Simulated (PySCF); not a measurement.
# Run report: W⁺, atomic calculation

W⁺, configuration 1s2 2s2 2p6 3s2 3p6 3d10 4s2 4p6 4d10 4f14 5s2 5p6 5d5, multiplicity 6. Computed at this level: unrestricted PBE0, jorge-TZP-DKH, spin-free X2C-1e, Gaussian nucleus (PySCF).

## Results in brief

- outcome: converged
- total energy: −16121.2990 hartree
- ⟨S²⟩: 8.751
- SCF iterations: 11
- hardware: 1 CPU thread, shared host
- CPU time: 9.6 s (integrals apart)

## Remarks

This is not the ground configuration of the species.

## Input file
```python
from pyscf import gto, scf, dft, mp, cc
import basis_set_exchange as bse
mol = gto.M(atom="W 0 0 0", charge=1, spin=5, symmetry="D2h",
            basis=gto.basis.parse(bse.get_basis("jorge-TZP-DKH", elements=["W"], fmt="nwchem", header=False)),
            nucmod="G")
mf = dft.UKS(mol, xc="PBE0").sfx2c1e()
mf.irrep_nelec = {'Ag': (11, 9), 'B1g': (3, 2), 'B2g': (3, 2), 'B3g': (3, 2), 'Au': (1, 1), 'B1u': (6, 6), 'B2u': (6, 6), 'B3u': (6, 6)}
mf.kernel()
```

The script is an equivalent of what the driver set up; the driver started from orbitals of its own, so the log can be shorter than this script's would be, and it computed the properties (radii, ⟨L²⟩, response) afterwards. It held the occupations shell by shell, which the script's counts by irreducible representation don't always enforce.

The run was one of a batch that the task file lists, launched with:
```bash
OMP_NUM_THREADS=1 python <driver script> TASK.json OUT
```

## Log (extracts)
```
damping factor = 0
level_shift factor = 0
DIIS = <class 'pyscf.scf.diis.CDIIS'>
diis_start_cycle = 1
diis_space = 10
diis_damp = 0
SCF conv_tol = 1e-09
SCF conv_tol_grad = None
number electrons alpha = 39  beta = 34
XC functionals = PBE0
    C. Adamo and V. Barone.,  J. Chem. Phys. 110, 6158 (1999)
    M. Ernzerhof and G. E. Scuseria.,  J. Chem. Phys. 110, 5029 (1999)
cycle= 1 E= -16121.286514627  delta_E= -0.00405  |g|= 0.36  |ddm|= 0.463
cycle= 2 E= -16121.2629097244  delta_E= 0.0236  |g|= 0.558  |ddm|= 0.417
cycle= 3 E= -16121.2987861507  delta_E= -0.0359  |g|= 0.0252  |ddm|= 0.282
cycle= 4 E= -16121.2989885326  delta_E= -0.000202  |g|= 0.00257  |ddm|= 0.0248
cycle= 5 E= -16121.2989921984  delta_E= -3.67e-06  |g|= 0.000185  |ddm|= 0.00308
cycle= 6 E= -16121.2989940692  delta_E= -1.87e-06  |g|= 0.000457  |ddm|= 0.00943
cycle= 7 E= -16121.2989922314  delta_E= 1.84e-06  |g|= 4.77e-05  |ddm|= 0.00875
cycle= 8 E= -16121.2989922129  delta_E= 1.85e-08  |g|= 1.58e-06  |ddm|= 0.000964
cycle= 9 E= -16121.2989922174  delta_E= -4.57e-09  |g|= 2.27e-05  |ddm|= 0.000451
cycle= 10 E= -16121.2989922129  delta_E= 4.56e-09  |g|= 1.02e-06  |ddm|= 0.000487
cycle= 11 E= -16121.2989922128  delta_E= 1.27e-11  |g|= 1.44e-08  |ddm|= 2.14e-05
converged SCF energy = -16121.2989922128  <S^2> = 8.7514895  2S+1 = 6.0004965
```

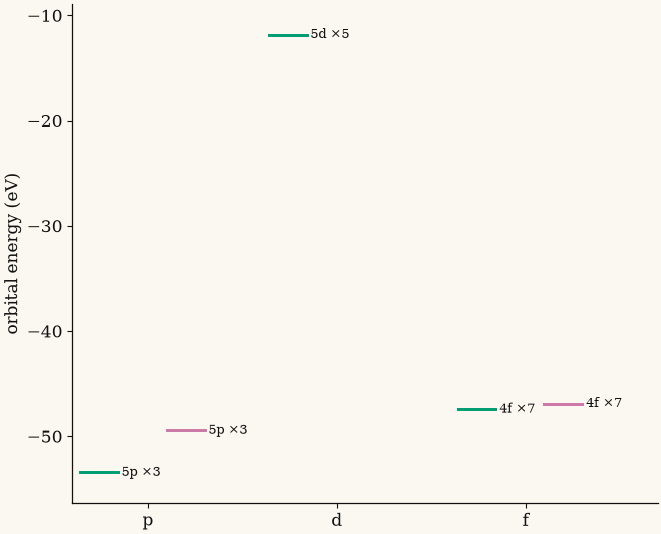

Figure 1. Orbital energies of the mean field, from the top down to −53.4 eV, by angular momentum, α spin at the left of each column and β at the right; ×n counts the orbitals under one label. The highest filled orbital is 5d α at −11.8 eV, the lowest empty one s α at −11.8 eV.
